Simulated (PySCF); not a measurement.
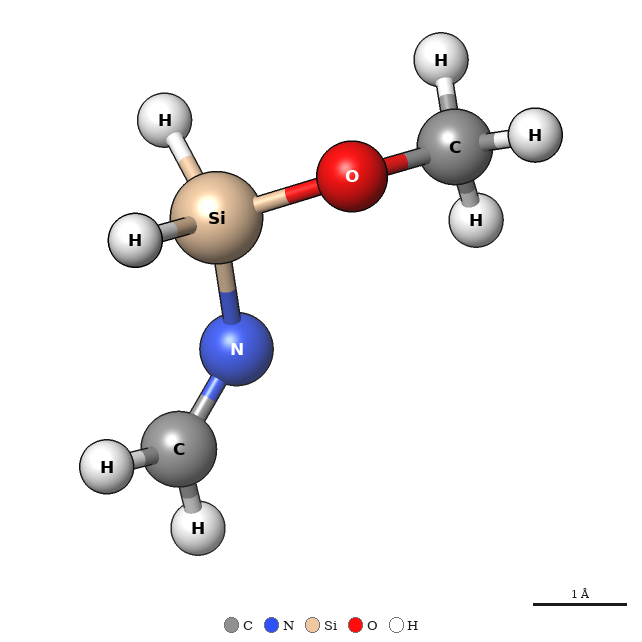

Rendered structure (ball-and-stick style). Every bond is drawn as one stick, whatever its order.

The geometry was computed by an optimisation with PBE0-D3(BJ)/def2-SVP. No frequency run is at hand to confirm it as a minimum.

Question: Which formula does it have?

Answer: C₂H₇NOSi, 12 atoms: 2 carbon, 7 hydrogen, 1 nitrogen, 1 oxygen and 1 silicon.

Question: How many bonds of each kind are drawn?

Answer: 5 C–H, 2 Si–H, 1 C–N, 1 N–Si, 1 O–Si, 1 C–O.

Question: Write the SMILES.

Answer: C=N[SiH2]OC

The PBE0-D3(BJ)/def2-SVP geometry optimisation behind this (12 atoms in its input) took 35 s on one thread (processor not recorded).
